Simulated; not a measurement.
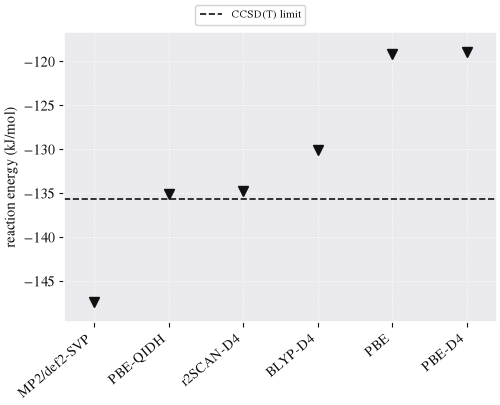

Electronic reaction energy of AlBN₂H₆ (N[B](N)[AlH2]) + AlNH₄ ([NH2][AlH2]) → Al₂NH₅ ([AlH2][NH][AlH2]) + BN₂H₅ (NBN) (SMILES in brackets) at several levels (functionals in def2-TZVPP unless a basis is named), isolated molecules at PBE0-D4 triple-zeta geometries, minima by their frequencies, no zero-point or thermal terms. The line is frozen-core CCSD(T) at the basis limit (MP2 extrapolated from triple and quadruple zeta, plus CCSD(T) less MP2 in a smaller set). PBE-QIDH holds a correlation term that converges slowly with the basis, so part of the distance to the limit is basis error. No dispersion term is added to PBE-QIDH and PBE. The distance of MP2/def2-SVP to the limit includes basis error.

> What range do the values span, the line included?

From −147.4 kJ/mol (MP2/def2-SVP) to −118.9 kJ/mol (PBE-D4).

> Give the values.

```
        level  kJ/mol  less CCSD(T) limit
 MP2/def2-SVP  −147.4               −11.8
     PBE-QIDH  −135.1                 0.6
    r2SCAN-D4  −134.7                 0.9
      BLYP-D4  −130.1                 5.5
          PBE  −119.1                16.5
       PBE-D4  −118.9                16.7
CCSD(T) limit  −135.6                 0.0
```
